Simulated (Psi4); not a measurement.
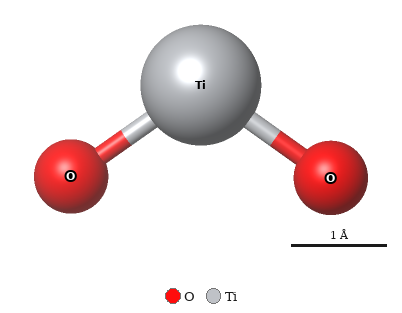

Figure 1. The structure as given in the input (ball-and-stick view, seen on its broad side). Sticks mark near contacts. Bond lengths as drawn: O–Ti 1.68 Å.

# TiO2: geometry relaxation (part 1 of 3)

- system: TiO2, SMILES [O]=[Ti]=[O]
- method: M06-2X/6-31G, RKS (Psi4 1.11)

The atoms were displaced at random from an optimised geometry.

## The program's output
```
Psi4 1.11 release

gradient() will perform analytic gradient computation.

   => Loading Basis Set <=

    Name: 6-31G
    Role: ORBITAL
    Keyword: BASIS

         ---------------------------------------------------------
                                   SCF
                              RKS Reference
                        1 Threads,   1525 MiB Core
         ---------------------------------------------------------

  ==> Geometry <==

    Molecular point group: cs
    Full point group: Cs

    Geometry (in Angstrom), charge = 0, multiplicity = 1:

       Center              X                  Y                   Z               Mass
    ------------   -----------------  -----------------  -----------------  -----------------
         O            0.854397167770     1.218505705953     0.000000000000    15.994914619570
         TI           0.205943246227    -0.330511494742     0.000000000000    47.947941980000
         O           -1.471753062197    -0.227731678675     0.000000000000    15.994914619570

  Running in cs symmetry.

  Rotational constants: A =      0.92778  B =      0.28095  C =      0.21565 [cm^-1]
  Rotational constants: A =  27814.03322  B =   8422.76329  C =   6465.00354 [MHz]
  Nuclear repulsion =  123.236055336292196

  Charge       = 0
  Multiplicity = 1
  Electrons    = 38
  Nalpha       = 19
  Nbeta        = 19

  ==> Algorithm <==

  SCF Algorithm Type is DF.
  DIIS enabled.
  MOM disabled.
  Fractional occupation disabled.
  Guess Type is SAD.
  Energy threshold   = 1.00e-08
  Density threshold  = 1.00e-08
  Integral threshold = 1.00e-12

  ==> Primary Basis <==

  Basis Set: 6-31G
    Blend: 6-31G
    Number of shells: 21
    Number of basis functions: 47
    Number of Cartesian functions: 47
    Spherical Harmonics?: false
    Max angular momentum: 2

  ==> DFT Potential <==

   => LibXC <=

    Version 7.1.2

   => Composite Functional: M06-2X <=

    Deriv               =              1
    GGA                 =           TRUE
    Meta                =           TRUE

    Exchange Hybrid     =           TRUE
    MP2 Hybrid          =          FALSE

   => Exchange Functionals <=

    1.0000   XC_HYB_MGGA_X_M06_2X

   => Exact (HF) Exchange <=

    0.5400               HF

   => Correlation Functionals <=

    1.0000   XC_MGGA_C_M06_2X

   => LibXC Density Thresholds  <==

    XC_MGGA_C_M06_2X:  1.00E-12
    XC_HYB_MGGA_X_M06_2X:  1.00E-15

   => Molecular Quadrature <=

    Radial Scheme          =       TREUTLER
    Pruning Scheme         =           NONE
    Nuclear Scheme         =       TREUTLER

    Blocking Scheme        =         OCTREE
    BS radius alpha        =              1
    Pruning alpha          =              1
    Radial Points          =             75
    Spherical Points       =            302
    Total Points           =          66113
    Total Blocks           =            558
    Max Points             =            255
    Max Functions          =             46
    Weights Tolerance      =       1.00E-15

   => Loading Basis Set <=

    Name: (6-31G AUX)
    Role: JKFIT
    Keyword: DF_BASIS_SCF

  ==> Integral Setup <==

  DFHelper Memory: AOs need 0.012 GiB; user supplied 0.930 GiB.
  SCF_SUBTYPE=INCORE selected. In-core MEM_DF algorithm will be used.
  Using in-core AOs.

  ==> MemDFJK: Density-Fitted J/K Matrices <==

    J tasked:                   Yes
    K tasked:                   Yes
    wK tasked:                   No
    Memory [MiB]:               952
    Algorithm:                 Core
    Schwarz Cutoff:           1E-12
    Mask sparsity (%):       0.2716
    Fitting Condition:        1E-10

   => Auxiliary Basis Set <=

  Basis Set: (6-31G AUX)
    Blend: CC-PVDZ-JKFIT + DEF2-UNIVERSAL-JKFIT
    Number of shells: 106
    Number of basis functions: 539
    Number of Cartesian functions: 539
    Spherical Harmonics?: false
    Max angular momentum: 6

  Cached 100.0% of DFT collocation blocks in 0.187 [GiB].

  Minimum eigenvalue in the overlap matrix is 6.0111692681E-03.
  Reciprocal condition number of the overlap matrix is 1.2615820524E-03.
    Using symmetric orthogonalization.

  ==> Pre-Iterations <==

  SCF Guess: Superposition of Atomic Densities via on-the-fly atomic UHF (no occupation information).

   -------------------------
    Irrep   Nso     Nmo
   -------------------------
     A'        35      35
     A"        12      12
   -------------------------
    Total      47      47
   -------------------------

  ==> Iterations <==

                           Total Energy        Delta E     RMS |[F,P]|

   @DF-RKS iter SAD:  -998.37581870709653   -9.98376e+02   0.00000e+00
   @DF-RKS iter   1:  -998.73551775283750   -3.59699e-01   3.76512e-02 ADIIS/DIIS
   @DF-RKS iter   2:  -979.06680903929407    1.96687e+01   1.63636e-01 ADIIS
   @DF-RKS iter   3:  -996.12043586364996   -1.70536e+01   8.08523e-02 ADIIS/DIIS
   @DF-RKS iter   4:  -999.58934386136173   -3.46891e+00   1.51322e-02 ADIIS/DIIS
   @DF-RKS iter   5:  -999.67896113683400   -8.96173e-02   6.02357e-03 ADIIS/DIIS
   @DF-RKS iter   6:  -999.69752300683092   -1.85619e-02   9.42214e-04 ADIIS/DIIS
   @DF-RKS iter   7:  -999.69750579765434    1.72092e-05   9.73275e-04 ADIIS/DIIS
   @DF-RKS iter   8:  -999.69804052755592   -5.34730e-04   7.22549e-05 DIIS
   @DF-RKS iter   9:  -999.69804694603215   -6.41848e-06   4.17953e-05 DIIS
   @DF-RKS iter  10:  -999.69804923630181   -2.29027e-06   8.94318e-06 DIIS
   @DF-RKS iter  11:  -999.69804940805625   -1.71754e-07   3.13734e-06 DIIS
   @DF-RKS iter  12:  -999.69804942216751   -1.41113e-08   8.33284e-07 DIIS
   @DF-RKS iter  13:  -999.69804942423980   -2.07228e-09   1.68679e-07 DIIS
   @DF-RKS iter  14:  -999.69804942445171   -2.11912e-10   5.76300e-08 DIIS
   @DF-RKS iter  15:  -999.69804942446228   -1.05729e-11   1.46075e-08 DIIS
   @DF-RKS iter  16:  -999.69804942446342   -1.13687e-12   1.73601e-09 DIIS
  Energy and wave function converged.

  ==> Post-Iterations <==

   Electrons on quadrature grid:
      Ntotal   =   38.0000928618 ; deviation = 9.286e-05

    Orbital Energies [Eh]
    ---------------------

    Doubly Occupied:

       1Ap  -180.461402     2Ap   -20.446574     3Ap   -19.602467
       4Ap   -19.602159     5Ap   -17.148767     1App  -17.148074
       6Ap   -17.145276     7Ap    -2.597491     8Ap    -1.678412
       9Ap    -1.674411     2App   -1.664614    10Ap    -0.964265
      11Ap    -0.951932    12Ap    -0.398799    13Ap    -0.386815
       3App   -0.367760     4App   -0.353000    14Ap    -0.345204
      15Ap    -0.312135

    Virtual:

      16Ap    -0.098195     5App   -0.035795    17Ap    -0.025874
       6App    0.035345     7App    0.037098    18Ap     0.037850
      19Ap     0.047421    20Ap     0.069518    21Ap     0.070084
      22Ap     0.130144     8App    0.168578    23Ap     0.305910
      24Ap     0.314861    25Ap     0.594511     9App    0.908077
      26Ap     0.920343    27Ap     0.933218    10App    0.934764
      28Ap     0.963864    11App    1.101119    29Ap     1.130080
      12App    1.145593    30Ap     1.154785    31Ap     1.181467
      32Ap     1.325060    33Ap     1.474174    34Ap     1.647266
      35Ap     5.106561

    Final Occupation by Irrep:
             Ap   App
    DOCC [    15,    4 ]
    NA   [    15,    4 ]
    NB   [    15,    4 ]

  @DF-RKS Final Energy:  -999.69804942446342

   => Energetics <=

    Nuclear Repulsion Energy =            123.2360553362921962
    One-Electron Energy =               -1616.5851925303700227
    Two-Electron Energy =                 521.7562597230944448
    DFT Exchange-Correlation Energy =     -28.1051719534799851
    Empirical Dispersion Energy =           0.0000000000000000
    VV10 Nonlocal Energy =                  0.0000000000000000
    Total Energy =                       -999.6980494244634201

Computation Completed

Properties will be evaluated at   0.000000,   0.000000,   0.000000 [a0]

Properties computed using the SCF density matrix

 Multipole Moments:

 ------------------------------------------------------------------------------------
     Multipole            Electronic (a.u.)      Nuclear  (a.u.)        Total (a.u.)
 ------------------------------------------------------------------------------------

 L = 1.  Multiply by 2.5417464519 to convert [e a0] to [Debye]
 Dipole X            :          2.3285110           -0.7711892            1.5573218
 Dipole Y            :         -3.7331015            1.2376560           -2.4954455
 Dipole Z            :          0.0000000            0.0000000            0.0000000
 Magnitude           :                                                    2.9415131

 ------------------------------------------------------------------------------------

	total time  =          3 seconds =       0.05 minutes

         ------------------------------------------------------------
                                   SCF GRAD
         ------------------------------------------------------------

  ==> Geometry <==

    Molecular point group: cs
    Full point group: Cs

    Geometry (in Angstrom), charge = 0, multiplicity = 1:

       Center              X                  Y                   Z               Mass
    ------------   -----------------  -----------------  -----------------  -----------------
         O            0.854397167770     1.218505705953     0.000000000000    15.994914619570
         TI           0.205943246227    -0.330511494742     0.000000000000    47.947941980000
         O           -1.471753062197    -0.227731678675     0.000000000000    15.994914619570

  Nuclear repulsion =  123.236055336292196

  ==> Basis Set <==

  Basis Set: 6-31G
    Blend: 6-31G
    Number of shells: 21
    Number of basis functions: 47
    Number of Cartesian functions: 47
    Spherical Harmonics?: false
    Max angular momentum: 2

  ==> DFJKGrad: Density-Fitted SCF Gradients <==

    Gradient:                    1
    J tasked:                  Yes
    K tasked:                  Yes
    wK tasked:                  No
    Integrals threads:           1
    Memory [MiB]:             1144
    Schwarz Cutoff:          1E-12
    Fitting Condition:       1E-10

   => Auxiliary Basis Set <=

  Basis Set: (6-31G AUX)
    Blend: CC-PVDZ-JKFIT + DEF2-UNIVERSAL-JKFIT
    Number of shells: 106
    Number of basis functions: 539
    Number of Cartesian functions: 539
    Spherical Harmonics?: false
    Max angular momentum: 6

   => Molecular Quadrature <=

    Radial Scheme          =       TREUTLER
    Pruning Scheme         =           NONE
    Nuclear Scheme         =       TREUTLER

    Blocking Scheme        =         OCTREE
    BS radius alpha        =              1
    Pruning alpha          =              1
    Radial Points          =             75
    Spherical Points       =            302
    Total Points           =          66113
    Total Blocks           =            558
    Max Points             =            255
    Max Functions          =             46
    Weights Tolerance      =       1.00E-15

  -Total Gradient:
     Atom            X                  Y                   Z
    ------   -----------------  -----------------  -----------------
       1        0.010505766237     0.039745192336     0.000000000000
       2        0.033366616609    -0.051999601732     0.000000000000
       3       -0.041362966708     0.008188420953     0.000000000000

	total time  =          0 seconds =       0.00 minutes

    			-----------------------------------------

    			 OPTKING 3.0: for geometry optimizations

    			        with contributions from

    			-----------------------------------------

	                            ===> Fragment 1 <==

	 Z (Atomic Numbers)          Masses                          Geom
	       8.000000            15.994915          1.61457665  2.30264207  0.00000000
	      22.000000            47.947942          0.38917633 -0.62457621  0.00000000
	       8.000000            15.994915         -2.78121021 -0.43035050  0.00000000

	 - Coordinate -           - BOHR/RAD -       - ANG/DEG -
	 R(1,2)           =         3.173360           1.679270
	 R(2,3)           =         3.176330           1.680842
	 B(1,2,3)         =         1.906067         109.209598

	        --- Internal Coordinate Step in ANG or DEG, aJ/ANG or AJ/DEG ---
	-------------------------------------------------------------------------------
	           Coordinate      Previous         Force          Change          New
	           ----------      --------        ------          ------        ------
	               R(1,2)       1.67927       -0.34311       -0.05566       1.62361
	               R(2,3)       1.68084       -0.35183       -0.05738       1.62347
	             B(1,2,3)     109.20960        0.00168        4.84517     114.05477
	-------------------------------------------------------------------------------

	                                 ==> Convergence Check <==

	Measures of convergence in internal coordinates in au.

	Criteria marked as inactive (o), active & met (*), and active & unmet ( ).

	----------------------------------------------------------------------------------------------~
	   Step    Total Energy     Delta E     Max Force     RMS Force      Max Disp      RMS Disp   ~
	----------------------------------------------------------------------------------------------~
	  Convergence Criteria     1.00e-06 *    3.00e-04 *             o    1.20e-03 *             o~
	----------------------------------------------------------------------------------------------~
	     1    -999.69804942   -1.00e+03      4.27e-02      3.67e-02 o    1.08e-01      1.00e-01 o  ~
	----------------------------------------------------------------------------------------------

Next Geometry in Ang
	Fragment 1 (Ang)

	    O   0.8639344628   1.1895303659   0.0000000000
	   Ti   0.1739111820  -0.2801533609   0.0000000000
	    O  -1.4492582930  -0.2491144725   0.0000000000

    Structure for next step:
    Molecular point group: cs
    Full point group: Cs

    Geometry (in Angstrom), charge = 0, multiplicity = 1:

    O            0.876738440336     1.169401022735     0.000000000000
    TI           0.186715159498    -0.300282704057     0.000000000000
    O           -1.436454315495    -0.269243815637     0.000000000000

gradient() will perform analytic gradient computation.

  ==> Geometry <==

    Molecular point group: cs
    Full point group: Cs

    Geometry (in Angstrom), charge = 0, multiplicity = 1:

       Center              X                  Y                   Z               Mass
    ------------   -----------------  -----------------  -----------------  -----------------
         O            0.876738440336     1.169401022735     0.000000000000    15.994914619570
         TI           0.186715159498    -0.300282704057     0.000000000000    47.947941980000
         O           -1.436454315495    -0.269243815637     0.000000000000    15.994914619570

  Running in cs symmetry.

  Rotational constants: A =      1.12529  B =      0.28406  C =      0.22681 [cm^-1]
  Rotational constants: A =  33735.33775  B =   8515.86179  C =   6799.46313 [MHz]
  Nuclear repulsion =  127.163840292909967

  Charge       = 0
  Multiplicity = 1
  Electrons    = 38
  Nalpha       = 19
  Nbeta        = 19

  ==> Algorithm <==

  SCF Algorithm Type is DF.
  DIIS enabled.
  MOM disabled.
  Fractional occupation disabled.
  Guess Type is READ.
  Energy threshold   = 1.00e-08
  Density threshold  = 1.00e-08
  Integral threshold = 1.00e-12

   => Molecular Quadrature <=
```

The Psi4 run behind this (3 atoms in its input) needed 10 s (wall time) on one thread of Intel Xeon 6975P-C (Granite Rapids). The command was `psi4 -i job.dat -o job.out -n 1`. The host was shared with other jobs.
